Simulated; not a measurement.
**Ta3H8: a closer look at a trial structure**

The task, for Ta3H8: get its elastic tensor and repeat the electronic structure at other levels of theory.

Program: an electronic-structure code. Level of theory: DFT PBE, scalar-relativistic, plane waves, PAW, unless a step names another level. These are calculated values, not measurements.

## 1. The system as given

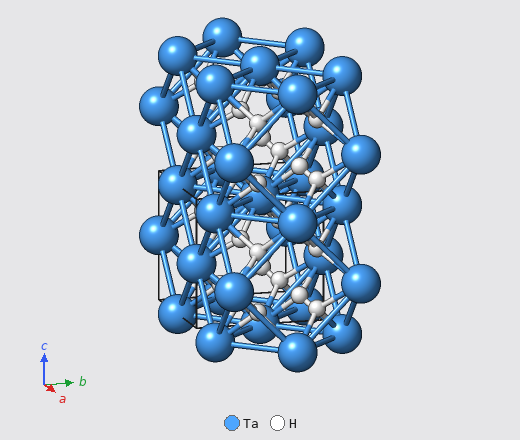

Start, viewed slightly off an axis; tantalum blue, hydrogen white. 2×1×2 cells are drawn. Atoms on the faces are drawn again on the opposite ones.

Coordinates:

```
CELL_PARAMETERS angstrom
4.39753 0.00000 0.00000
0.00000 4.39753 0.00000
0.00000 0.00000 4.39753
ATOMIC_POSITIONS crystal
Ta 0.50000 0.00000 0.00000
Ta 0.00000 0.50000 0.00000
Ta 0.00000 0.00000 0.50000
H 0.73282 0.73282 0.73282
H 0.26718 0.26718 0.73282
H 0.26718 0.73282 0.26718
H 0.73282 0.26718 0.26718
H 0.73282 0.73282 0.26718
H 0.26718 0.26718 0.26718
H 0.73282 0.26718 0.73282
H 0.26718 0.73282 0.73282
```

It is the end of an earlier relaxation with the same method, from a generated guess; it is a trial structure. At a tolerance of 0.05 Å it has space group Pm-3m (No. 221); it has 7.73 Å³/atom, an uncorrected energy of -0.10 eV/atom over the elements and, on its mesh, gap none (metal).

## 2. Strained cells: the elastic tensor

input.yaml reads:

```yaml
crystal:
  lattice:
    - [4.399161449, 0.0, 0.0]
    - [0.0, 4.399161449, 0.0]
    - [0.0, 0.0, 4.399161449]
  atoms:
    - { symbol: Ta, position: [0.5, 0.0, 0.0] }
    - { symbol: Ta, position: [0.0, 0.5, 0.0] }
    - { symbol: Ta, position: [0.0, 0.0, 0.5] }
    - { symbol: H, position: [0.732714914, 0.732714914, 0.732714914] }
    - { symbol: H, position: [0.267285086, 0.267285086, 0.732714914] }
    - { symbol: H, position: [0.267285086, 0.732714914, 0.267285086] }
    - { symbol: H, position: [0.732714914, 0.267285086, 0.267285086] }
    - { symbol: H, position: [0.732714914, 0.732714914, 0.267285086] }
    - { symbol: H, position: [0.267285086, 0.267285086, 0.267285086] }
    - { symbol: H, position: [0.732714914, 0.267285086, 0.732714914] }
    - { symbol: H, position: [0.267285086, 0.732714914, 0.732714914] }
basis:
  ecutwfc: 420
kpoints:
  mp_grid: { grid: [8, 8, 8] }
hamiltonian:
  xc: pbe
scf:
  occupations: { method: fermi_dirac, width: 0.15 }
output:
  forces: true
  stress: true
  eigenvalues: true
elastic:
  mode: relaxed_ion
  amplitude: 0.005
  stencil: two_point
```

Started as:

```sh
> dft run input.yaml --threads 1 --pin off --max-ram 2048MiB --backend cpu --events-out ev --progress --plain --runs-dir out
```

The program printed:

```text
Warning: RAYON_NUM_THREADS=1 ignored (pool sized by the plan → 1); use --threads N
band count auto-derived: 37 (N_el = 47.0; filled up to band 24; 35 by the electrons, moments and atoms)
Engine: dft, aarch64-unknown-linux-gnu
Pseudopotentials: kind: paw
Pseudopotential: Ta, paw, valence charge 13, recommended cutoff 420 eV (normal), Ta.paw
Pseudopotential: H, paw, valence charge 1, recommended cutoff 420 eV (normal), H.paw
Functional definition: PBE
  parameter kappa = 0.804
  parameter beta = 0.06672455060314922
  exchange = pbe_x(kappa = kappa, mu = beta*pi^2/3)
  correlation = pbe_c(beta = beta)
Crystal: 11 atoms, lattice volume = 85.135 Å³
Basis set: ecut = 420 eV, 1743 PW (Γ), exchange–correlation on 60×60×60 points (8 copies of the dense FFT grid, shifted against one another)
Bands: 37, of which v1, the nominal top of the filled ones, is band 24 counted from 1 (23 counted from 0)
Symmetry: 48 space group operations
Space group: Pm-3m (ITA 221), of the structure as read, at distance tolerance 4.4e-5 Å
k-points: 35 of 512
Non-local potential: Ta, projectors of the file, l = 0: 3, l = 1: 2, l = 2: 2, l = 3: 1
Non-local potential: H, projectors of the file, l = 0: 2, l = 1: 1
PAW form: soft (Blöchl's): semilocal exchange-correlation on the pseudo side does not see the compensation charge
PAW one-centre angular grid: Ta, 590 points (default); XC on 64 Gauss nodes
PAW one-centre angular grid: H, 110 points (default); XC on 64 Gauss nodes
Initial density: superposition of atomic densities (neutral atoms: chi_scale 0, normalization atom), corrected by the library's trained network
Initial wavefunctions: pseudopotential atomic-orbital guess
Functional: x = pbe(κ = 0.804, μ = 0.2195149727645171), c = pbe(β = 0.06672455060314922)
SCF iter   1: F=—  HF=-29924.992803 eV  |F-HF|=—  |Δ(HF+E_count)|=         —  Δρ=7.36e-3  dr2=3.09e-2  ethr=1.77e-3  ⟨swp⟩=5.3  Hψ=5650  notcnv=0  defer=8
preconditioner: auto → Kerker (q_TF=auto, 2.471 Å⁻¹)  [metal: Δε(μ)=0.031 eV  Ē_g=9.103 eV  σ=0.150 eV  W_gap=0.05  n_scr=18 (ndim 8)  ℏωp=19.3 eV  f_vac=0.005  D(μ)=2.84/eV (n_scr^D=18)]
SCF iter   2: F=—  HF=-29924.991644 eV  |F-HF|=—  |Δ(HF+E_count)|=   1.16e-3  Δρ=4.39e-3  dr2=1.25e-2  ethr=6.58e-5  ⟨swp⟩=1.0  Hψ=1575  notcnv=0  defer=8
SCF iter   3: F=—  HF=-29924.990179 eV  |F-HF|=—  |Δ(HF+E_count)|=   1.47e-3  Δρ=4.77e-4  dr2=2.03e-4  ethr=2.66e-5  ⟨swp⟩=2.3  Hψ=1581  notcnv=0  defer=8
SCF iter   4: F=—  HF=-29924.990204 eV  |F-HF|=—  |Δ(HF+E_count)|=   2.49e-5  Δρ=1.20e-4  dr2=1.38e-5  ethr=4.32e-7  ⟨swp⟩=2.1  Hψ=1704  notcnv=0  defer=8
SCF iter   5: F=—  HF=-29924.990271 eV  |F-HF|=—  |Δ(HF+E_count)|=   6.71e-5  Δρ=3.16e-5  dr2=9.10e-7  ethr=2.93e-8  ⟨swp⟩=2.1  Hψ=1619  notcnv=0  defer=8
SCF iter   6: F=—  HF=-29924.990271 eV  |F-HF|=—  |Δ(HF+E_count)|=   7.93e-8  Δρ=6.38e-6  dr2=7.50e-8  ethr=1.94e-9  ⟨swp⟩=2.0  Hψ=1653  notcnv=0  defer=8
SCF iter   7: F=—  HF=-29924.990271 eV  |F-HF|=—  |Δ(HF+E_count)|=   6.27e-8  Δρ=2.30e-6  dr2=9.66e-9  ethr=1.60e-10  ⟨swp⟩=2.0  Hψ=1642  notcnv=0  defer=8
SCF iter   8: F=—  HF=-29924.990271 eV  |F-HF|=—  |Δ(HF+E_count)|=   5.97e-9  Δρ=4.05e-7  dr2=8.78e-11  ethr=2.06e-11  ⟨swp⟩=2.0  Hψ=1644  notcnv=0  defer=8
SCF iter   9: F=—  HF=-29924.990271 eV  |F-HF|=—  |Δ(HF+E_count)|=  8.73e-11  Δρ=4.60e-8  dr2=1.34e-12  ethr=1.87e-13 (applied; sched 1.00e-12)  ⟨swp⟩=2.0  Hψ=1710  notcnv=0  defer=31
SCF iter  10: F=-29924.990271 eV  HF=-29924.990271 eV  |F-HF|=3.64e-12  |Δ(HF+E_count)|=    0.00e0  Δρ=9.79e-9  dr2=5.79e-14  ethr=1.00e-12  ⟨swp⟩=10.3  Hψ=5012  notcnv=0
SCF 1 converged in 10 iterations: F = -29924.990271 eV  dr2 = 5.79e-14
Crystal: 11 atoms, lattice volume = 84.710 Å³
Basis set: ecut = 420 eV, 1663 PW (Γ), exchange–correlation on 60×60×60 points (8 copies of the dense FFT grid, shifted against one another)
Symmetry: 16 space group operations
k-points: 75 of 512
Initial density: handed on by an earlier stage of this run
Initial wavefunctions: pseudopotential atomic-orbital guess (no wavefunctions were taken with the density)
iter 1 solved again at ethr=8.25e-5 eV; its pass at ethr=3.10e-3 eV (dr2=3.88e-2 eV) is discarded
SCF iter   1: F=—  HF=-29925.003191 eV  |F-HF|=—  |Δ(HF+E_count)|=         —  Δρ=6.69e-3  dr2=3.92e-2  ethr=8.25e-5  ⟨swp⟩=1.3  Hψ=15423  notcnv=0
preconditioner: auto → Kerker (q_TF=auto, 2.473 Å⁻¹)  [metal: Δε(μ)=0.049 eV  Ē_g=9.176 eV  σ=0.150 eV  W_gap=0.08  n_scr=18 (ndim 8)  ℏωp=19.3 eV  f_vac=0.006  D(μ)=2.78/eV (n_scr^D=18)]
SCF iter   2: F=—  HF=-29924.992817 eV  |F-HF|=—  |Δ(HF+E_count)|=   1.04e-2  Δρ=3.45e-3  dr2=1.17e-2  ethr=8.25e-5  ⟨swp⟩=1.0  Hψ=2775  notcnv=0
SCF iter   3: F=—  HF=-29924.988702 eV  |F-HF|=—  |Δ(HF+E_count)|=   4.11e-3  Δρ=3.62e-4  dr2=1.51e-4  ethr=2.49e-5  ⟨swp⟩=3.0  Hψ=4745  notcnv=0
SCF iter   4: F=—  HF=-29924.988677 eV  |F-HF|=—  |Δ(HF+E_count)|=   2.55e-5  Δρ=8.48e-5  dr2=1.16e-5  ethr=3.20e-7  ⟨swp⟩=2.4  Hψ=3473  notcnv=0
SCF iter   5: F=—  HF=-29924.988741 eV  |F-HF|=—  |Δ(HF+E_count)|=   6.40e-5  Δρ=3.04e-5  dr2=1.59e-6  ethr=2.47e-8  ⟨swp⟩=2.2  Hψ=3575  notcnv=0
SCF iter   6: F=—  HF=-29924.988738 eV  |F-HF|=—  |Δ(HF+E_count)|=   3.05e-6  Δρ=7.64e-6  dr2=8.70e-8  ethr=3.39e-9  ⟨swp⟩=2.0  Hψ=3585  notcnv=0
SCF iter   7: F=—  HF=-29924.988738 eV  |F-HF|=—  |Δ(HF+E_count)|=   7.09e-8  Δρ=2.23e-6  dr2=8.68e-9  ethr=1.85e-10  ⟨swp⟩=2.0  Hψ=3606  notcnv=0
SCF iter   8: F=—  HF=-29924.988738 eV  |F-HF|=—  |Δ(HF+E_count)|=   6.53e-9  Δρ=5.84e-7  dr2=3.39e-10  ethr=1.85e-11  ⟨swp⟩=2.0  Hψ=3609  notcnv=0
SCF iter   9: F=—  HF=-29924.988738 eV  |F-HF|=—  |Δ(HF+E_count)|=  1.46e-10  Δρ=1.20e-7  dr2=1.55e-11  ethr=7.21e-13 (applied; sched 1.00e-12)  ⟨swp⟩=2.0  Hψ=3716  notcnv=0
SCF iter  10: F=—  HF=-29924.988738 eV  |F-HF|=—  |Δ(HF+E_count)|=  1.09e-11  Δρ=2.00e-8  dr2=4.56e-13  ethr=3.31e-14 (applied; sched 1.00e-12)  ⟨swp⟩=2.0  Hψ=3676  notcnv=0
SCF iter  11: F=-29924.988738 eV  HF=-29924.988738 eV  |F-HF|=7.28e-12  |Δ(HF+E_count)|=  1.82e-11  Δρ=4.54e-9  dr2=1.95e-14  ethr=1.00e-12  ⟨swp⟩=4.2  Hψ=7696  notcnv=0
SCF 2 converged in 11 iterations: F = -29924.988738 eV  dr2 = 1.95e-14
relax step   1: F+E_penalty+E_count = -29924.98873777 eV  Δ(F+E_penalty+E_count) = +0.000e0 eV  max|allowed force component| = 1.029e-2 eV/Å  Δτ_max = 0.0000 Å  (11 SCF iters, accepted)
Initial wavefunctions: those handed on with the density
iter 1 solved again at ethr=1.16e-6 eV; its pass at ethr=3.10e-3 eV (dr2=5.46e-4 eV) is discarded
SCF iter   1: F=—  HF=-29924.988528 eV  |F-HF|=—  |Δ(HF+E_count)|=         —  Δρ=1.05e-3  dr2=5.53e-4  ethr=1.16e-6  ⟨swp⟩=1.8  Hψ=9568  notcnv=0  defer=125
preconditioner: auto → Kerker (q_TF=auto, 2.473 Å⁻¹)  [metal: Δε(μ)=0.058 eV  Ē_g=9.124 eV  σ=0.150 eV  W_gap=0.10  n_scr=18 (ndim 8)  ℏωp=19.3 eV  f_vac=0.005  D(μ)=2.81/eV (n_scr^D=18)]
SCF iter   2: F=—  HF=-29924.988507 eV  |F-HF|=—  |Δ(HF+E_count)|=   2.11e-5  Δρ=6.24e-4  dr2=2.15e-4  ethr=1.16e-6  ⟨swp⟩=1.0  Hψ=2640  notcnv=0  defer=125
SCF iter   3: F=—  HF=-29924.988479 eV  |F-HF|=—  |Δ(HF+E_count)|=   2.75e-5  Δρ=5.20e-5  dr2=1.96e-6  ethr=4.56e-7  ⟨swp⟩=2.0  Hψ=3235  notcnv=0  defer=125
SCF iter   4: F=—  HF=-29924.988541 eV  |F-HF|=—  |Δ(HF+E_count)|=   6.20e-5  Δρ=1.38e-5  dr2=2.46e-7  ethr=4.18e-9  ⟨swp⟩=2.0  Hψ=3618  notcnv=0  defer=125
SCF iter   5: F=—  HF=-29924.988541 eV  |F-HF|=—  |Δ(HF+E_count)|=   1.09e-8  Δρ=3.85e-6  dr2=2.01e-8  ethr=5.22e-10  ⟨swp⟩=2.0  Hψ=3458  notcnv=0  defer=125
SCF iter   6: F=—  HF=-29924.988541 eV  |F-HF|=—  |Δ(HF+E_count)|=   1.94e-8  Δρ=1.12e-6  dr2=2.27e-9  ethr=4.28e-11  ⟨swp⟩=2.0  Hψ=3507  notcnv=0  defer=125
SCF iter   7: F=—  HF=-29924.988541 eV  |F-HF|=—  |Δ(HF+E_count)|=   3.34e-9  Δρ=3.07e-7  dr2=8.06e-11  ethr=4.83e-12  ⟨swp⟩=2.0  Hψ=3553  notcnv=0  defer=125
SCF iter   8: F=—  HF=-29924.988541 eV  |F-HF|=—  |Δ(HF+E_count)|=  2.18e-10  Δρ=6.93e-8  dr2=5.01e-12  ethr=1.72e-13 (applied; sched 1.00e-12)  ⟨swp⟩=2.0  Hψ=3585  notcnv=0  defer=134
SCF iter   9: F=—  HF=-29924.988541 eV  |F-HF|=—  |Δ(HF+E_count)|=  1.09e-11  Δρ=1.35e-8  dr2=1.49e-13  ethr=1.07e-14 (applied; sched 1.00e-12)  ⟨swp⟩=2.0  Hψ=3566  notcnv=0  defer=135
SCF iter  10: F=-29924.988541 eV  HF=-29924.988541 eV  |F-HF|=2.18e-11  |Δ(HF+E_count)|=  1.82e-11  Δρ=2.08e-9  dr2=4.85e-15  ethr=1.00e-12  ⟨swp⟩=4.0  Hψ=7626  notcnv=0
SCF 3 converged in 10 iterations: F = -29924.988541 eV  dr2 = 4.85e-15
relax step   2: F+E_penalty+E_count = -29924.98854146 eV  Δ(F+E_penalty+E_count) = +1.963e-4 eV  max|allowed force component| = 1.342e-2 eV/Å  Δτ_max = 0.0090 Å  (10 SCF iters, rejected (line search))
SCF iter   1: F=—  HF=-29924.988969 eV  |F-HF|=—  |Δ(HF+E_count)|=         —  Δρ=5.97e-4  dr2=1.77e-4  ethr=3.79e-6  ⟨swp⟩=5.3  Hψ=6942  notcnv=0  defer=1
preconditioner: auto → Kerker (q_TF=auto, 2.473 Å⁻¹)  [metal: Δε(μ)=0.057 eV  Ē_g=9.138 eV  σ=0.150 eV  W_gap=0.10  n_scr=18 (ndim 8)  ℏωp=19.3 eV  f_vac=0.006  D(μ)=2.80/eV (n_scr^D=18)]
SCF iter   2: F=—  HF=-29924.988963 eV  |F-HF|=—  |Δ(HF+E_count)|=   6.08e-6  Δρ=3.53e-4  dr2=6.91e-5  ethr=3.76e-7  ⟨swp⟩=1.0  Hψ=3375  notcnv=0
SCF iter   3: F=—  HF=-29924.989013 eV  |F-HF|=—  |Δ(HF+E_count)|=   5.01e-5  Δρ=2.95e-5  dr2=5.61e-7  ethr=1.47e-7  ⟨swp⟩=2.0  Hψ=3356  notcnv=0
SCF iter   4: F=—  HF=-29924.989014 eV  |F-HF|=—  |Δ(HF+E_count)|=   1.93e-7  Δρ=6.01e-6  dr2=4.86e-8  ethr=1.19e-9  ⟨swp⟩=2.0  Hψ=3693  notcnv=0
SCF iter   5: F=—  HF=-29924.989014 eV  |F-HF|=—  |Δ(HF+E_count)|=  8.69e-10  Δρ=2.01e-6  dr2=5.28e-9  ethr=1.03e-10  ⟨swp⟩=2.1  Hψ=3445  notcnv=0
SCF iter   6: F=—  HF=-29924.989014 eV  |F-HF|=—  |Δ(HF+E_count)|=   5.03e-9  Δρ=5.18e-7  dr2=3.85e-10  ethr=1.12e-11  ⟨swp⟩=2.0  Hψ=3496  notcnv=0
SCF iter   7: F=—  HF=-29924.989014 eV  |F-HF|=—  |Δ(HF+E_count)|=  8.48e-10  Δρ=1.31e-7  dr2=1.50e-11  ethr=8.18e-13 (applied; sched 1.00e-12)  ⟨swp⟩=2.0  Hψ=3542  notcnv=0  defer=1
SCF iter   8: F=—  HF=-29924.989014 eV  |F-HF|=—  |Δ(HF+E_count)|=  3.27e-11  Δρ=3.06e-8  dr2=9.66e-13  ethr=3.20e-14 (applied; sched 1.00e-12)  ⟨swp⟩=2.0  Hψ=3570  notcnv=0  defer=134
SCF iter   9: F=-29924.989014 eV  HF=-29924.989014 eV  |F-HF|=1.09e-11  |Δ(HF+E_count)|=  3.64e-12  Δρ=6.19e-9  dr2=3.64e-14  ethr=1.00e-12  ⟨swp⟩=4.7  Hψ=8084  notcnv=0
SCF 4 converged in 9 iterations: F = -29924.989014 eV  dr2 = 3.64e-14
relax step   3: F+E_penalty+E_count = -29924.98901362 eV  Δ(F+E_penalty+E_count) = -2.759e-4 eV  max|allowed force component| = 3.960e-5 eV/Å  Δτ_max = 0.0039 Å  (9 SCF iters, accepted)
[... 34 lines left out ...]
relax step   1: F+E_penalty+E_count = -29924.98877509 eV  Δ(F+E_penalty+E_count) = +0.000e0 eV  max|allowed force component| = 1.012e-2 eV/Å  Δτ_max = 0.0000 Å  (11 SCF iters, accepted)
[... 12 lines left out ...]
relax step   2: F+E_penalty+E_count = -29924.98904837 eV  Δ(F+E_penalty+E_count) = -2.733e-4 eV  max|allowed force component| = 3.347e-4 eV/Å  Δτ_max = 0.0039 Å  (9 SCF iters, accepted)
[... 16 lines left out ...]
relax step   3: F+E_penalty+E_count = -29924.98904846 eV  Δ(F+E_penalty+E_count) = -8.766e-8 eV  max|allowed force component| = 4.839e-5 eV/Å  Δτ_max = 0.0001 Å  (11 SCF iters, accepted)
[... 35 lines left out ...]
relax step   1: F+E_penalty+E_count = -29924.98961841 eV  Δ(F+E_penalty+E_count) = +0.000e0 eV  max|allowed force component| = 2.318e-2 eV/Å  Δτ_max = 0.0000 Å  (10 SCF iters, accepted)
[... 12 lines left out ...]
relax step   2: F+E_penalty+E_count = -29924.98973367 eV  Δ(F+E_penalty+E_count) = -1.153e-4 eV  max|allowed force component| = 2.085e-2 eV/Å  Δτ_max = 0.0072 Å  (9 SCF iters, accepted)
[... 10 lines left out ...]
relax step   3: F+E_penalty+E_count = -29924.99003121 eV  Δ(F+E_penalty+E_count) = -2.975e-4 eV  max|allowed force component| = 6.045e-4 eV/Å  Δτ_max = 0.0034 Å  (8 SCF iters, accepted)
SCF iter   1: F=—  HF=-29924.989972 eV  |F-HF|=—  |Δ(HF+E_count)|=         —  Δρ=2.52e-5  dr2=3.12e-7  ethr=1.35e-8  ⟨swp⟩=5.3  Hψ=9517  notcnv=0  defer=2
preconditioner: auto → Kerker (q_TF=auto, 2.471 Å⁻¹)  [metal: Δε(μ)=0.064 eV  Ē_g=9.107 eV  σ=0.150 eV  W_gap=0.11  n_scr=22 (ndim 8)  ℏωp=19.3 eV  f_vac=0.006  D(μ)=2.81/eV (n_scr^D=18)]
SCF iter   2: F=—  HF=-29924.990032 eV  |F-HF|=—  |Δ(HF+E_count)|=   5.95e-5  Δρ=1.50e-5  dr2=1.17e-7  ethr=6.63e-10  ⟨swp⟩=1.0  Hψ=4725  notcnv=0  defer=2
SCF iter   3: F=—  HF=-29924.990032 eV  |F-HF|=—  |Δ(HF+E_count)|=   2.49e-8  Δρ=1.18e-6  dr2=4.79e-10  ethr=2.49e-10  ⟨swp⟩=1.9  Hψ=4531  notcnv=0  defer=2
SCF iter   4: F=—  HF=-29924.990032 eV  |F-HF|=—  |Δ(HF+E_count)|=  3.75e-10  Δρ=2.22e-7  dr2=2.47e-11  ethr=1.02e-12  ⟨swp⟩=2.1  Hψ=6110  notcnv=0  defer=2
SCF iter   5: F=—  HF=-29924.990032 eV  |F-HF|=—  |Δ(HF+E_count)|=  3.27e-11  Δρ=4.48e-8  dr2=1.31e-12  ethr=5.27e-14 (applied; sched 1.00e-12)  ⟨swp⟩=2.0  Hψ=4915  notcnv=0  defer=195
SCF iter   6: F=—  HF=-29924.990032 eV  |F-HF|=—  |Δ(HF+E_count)|=  7.28e-12  Δρ=8.72e-9  dr2=1.24e-13  ethr=2.79e-15 (applied; sched 1.00e-12)  ⟨swp⟩=2.0  Hψ=5000  notcnv=0  defer=198
iter 7 did not close the SCF: its close was put off for the readings that it lacked (scf_convergence_deferred on its scf_iter line)
SCF iter   7: F=-29924.990032 eV  HF=-29924.990032 eV  |F-HF|=1.46e-11  |Δ(HF+E_count)|=  1.46e-11  Δρ=3.14e-9  dr2=1.59e-14  ethr=2.63e-16 (applied; sched 1.00e-12)  ⟨swp⟩=2.0  Hψ=4910  notcnv=0  defer=198
iter 8 did not close the SCF: its close was put off for the readings that it lacked (scf_convergence_deferred on its scf_iter line)
SCF iter   8: F=-29924.990032 eV  HF=-29924.990032 eV  |F-HF|=0.00e0  |Δ(HF+E_count)|=  1.09e-11  Δρ=8.66e-10  dr2=9.35e-16  ethr=2.13e-16 (applied; sched 1.00e-12)  ⟨swp⟩=2.0  Hψ=3880  notcnv=0  defer=198
iter 9 did not close the SCF: its close was put off for the readings that it lacked (scf_convergence_deferred on its scf_iter line)
SCF iter   9: F=-29924.990032 eV  HF=-29924.990032 eV  |F-HF|=1.09e-11  |Δ(HF+E_count)|=  1.09e-11  Δρ=2.00e-10  dr2=4.19e-17  ethr=2.13e-16 (applied; sched 1.00e-12)  ⟨swp⟩=1.0  Hψ=3687  notcnv=0  defer=198
iter 10 did not close the SCF: its close was put off for the readings that it lacked (scf_convergence_deferred on its scf_iter line)
SCF iter  10: F=-29924.990032 eV  HF=-29924.990032 eV  |F-HF|=0.00e0  |Δ(HF+E_count)|=  1.09e-11  Δρ=4.01e-11  dr2=2.04e-18  ethr=2.13e-16 (applied; sched 1.00e-12)  ⟨swp⟩=1.0  Hψ=3687  notcnv=0  defer=198
SCF iter  11: F=-29924.990032 eV  HF=-29924.990032 eV  |F-HF|=7.28e-12  |Δ(HF+E_count)|=    0.00e0  Δρ=1.03e-11  dr2=1.58e-19  ethr=1.00e-12  ⟨swp⟩=1.0  Hψ=7994  notcnv=0
SCF 13 converged in 11 iterations: F = -29924.990032 eV  dr2 = 1.58e-19
relax step   4: F+E_penalty+E_count = -29924.99003175 eV  Δ(F+E_penalty+E_count) = -5.429e-7 eV  max|allowed force component| = 3.876e-5 eV/Å  Δτ_max = 0.0002 Å  (11 SCF iters, accepted)
iter 1 solved again at ethr=1.00e-12 eV; its pass at ethr=3.10e-3 eV (dr2=4.59e-11 eV) is discarded
SCF iter   1: F=—  HF=-29924.989974 eV  |F-HF|=—  |Δ(HF+E_count)|=         —  Δρ=5.38e-7  dr2=4.81e-11  ethr=1.00e-12  ⟨swp⟩=3.0  Hψ=16179  notcnv=0
SCF iter   2: F=—  HF=-29924.990032 eV  |F-HF|=—  |Δ(HF+E_count)|=   5.80e-5  Δρ=2.33e-7  dr2=7.26e-12  ethr=1.02e-13 (applied; sched 1.00e-12)  ⟨swp⟩=3.1  Hψ=9193  notcnv=0
SCF iter   3: F=—  HF=-29924.990032 eV  |F-HF|=—  |Δ(HF+E_count)|=  1.46e-11  Δρ=1.61e-7  dr2=3.65e-12  ethr=1.54e-14 (applied; sched 1.00e-12)  ⟨swp⟩=1.1  Hψ=3898  notcnv=0
SCF iter   4: F=—  HF=-29924.990032 eV  |F-HF|=—  |Δ(HF+E_count)|=  2.55e-11  Δρ=7.72e-8  dr2=9.85e-13  ethr=7.76e-15 (applied; sched 1.00e-12)  ⟨swp⟩=2.1  Hψ=4429  notcnv=0
SCF iter   5: F=—  HF=-29924.990032 eV  |F-HF|=—  |Δ(HF+E_count)|=  3.64e-12  Δρ=6.41e-8  dr2=6.84e-13  ethr=2.09e-15 (applied; sched 1.00e-12)  ⟨swp⟩=1.0  Hψ=3886  notcnv=0
SCF iter   6: F=—  HF=-29924.990032 eV  |F-HF|=—  |Δ(HF+E_count)|=  1.82e-11  Δρ=5.31e-8  dr2=4.68e-13  ethr=1.46e-15 (applied; sched 1.00e-12)  ⟨swp⟩=1.0  Hψ=3885  notcnv=0
SCF iter   7: F=—  HF=-29924.990032 eV  |F-HF|=—  |Δ(HF+E_count)|=  3.64e-12  Δρ=4.38e-8  dr2=3.19e-13  ethr=9.97e-16 (applied; sched 1.00e-12)  ⟨swp⟩=1.0  Hψ=3885  notcnv=0
SCF iter   8: F=—  HF=-29924.990032 eV  |F-HF|=—  |Δ(HF+E_count)|=    0.00e0  Δρ=3.08e-8  dr2=1.58e-13  ethr=6.79e-16 (applied; sched 1.00e-12)  ⟨swp⟩=1.0  Hψ=3885  notcnv=0
Step cancelled. What follows is not a result of the run: it is the report of the last solve that finished, which converged after 11 SCF iterations.
Free energy (F): -29924.990032 eV
Harris-Foulkes:  -29924.990032 eV  (|F-HF|=7.28e-12)
Internal energy: -29924.774868 eV  (E = F + TS)
E sigma→0 (E₀):  -29924.882450 eV
Entropy (-TS):   -0.215163 eV (-19.560 meV/atom)
Fermi energy:    13.241715 eV
--- Per-component energies (eV) ---
  E_band       = -539.952344
  E_kinetic    = 1211.377464
  E_local      = -2497.372171  (includes V_loc(G=0)·N_el)
  E_nonlocal   = 53.982192
  E_hartree    = 872.956808
  E_xc         = -729.715192
  E_vxc        = -708.511042  (∫ρ·V_xc dr)
  E_paw        = -25194.519919  (= ΣΔE_a)
  E_vpaw       = -345.332392  (= ΣTr[D̂ρ^β])
  E_aug_tail   = -0.010009  (compensation charges beyond the density's cutoff)
  E_ewald      = -3641.474040
  E_smearing   = -0.215163  (= −TS)
  E_closure    = 0.000000  (closes the sum)
  Σ components = -29924.990032   (vs F -29924.990032, Δ=0.00e0)
--- Forces (eV/Å), atoms counted from 1 ---
  atom   1  Ta     0.00000000     0.00000000     0.00000000
  atom   2  Ta    -0.00000000    -0.00000000     0.00000000
  atom   3  Ta    -0.00000000    -0.00000000    -0.00000000
  atom   4  H     -0.00001862    -0.00003876    -0.00003876
  atom   5  H      0.00000993     0.00000413    -0.00000413
  atom   6  H      0.00000993    -0.00000413     0.00000413
  atom   7  H     -0.00001862     0.00003876     0.00003876
  atom   8  H     -0.00000993    -0.00000413     0.00000413
  atom   9  H      0.00001862     0.00003876     0.00003876
  atom  10  H     -0.00000993     0.00000413    -0.00000413
  atom  11  H      0.00001862    -0.00003876    -0.00003876
  max |Σ_I F_I| component: 1.08e-19 eV/Å
End of that report.
Error: SIGTERM received: cancelled by the caller after 8 completed SCF iterations
```

It took 3.3 min on 1 thread of Arm Neoverse V1, shared host.

The run hit its time limit, so its numbers aren't used.

[end of part 1 of 2]
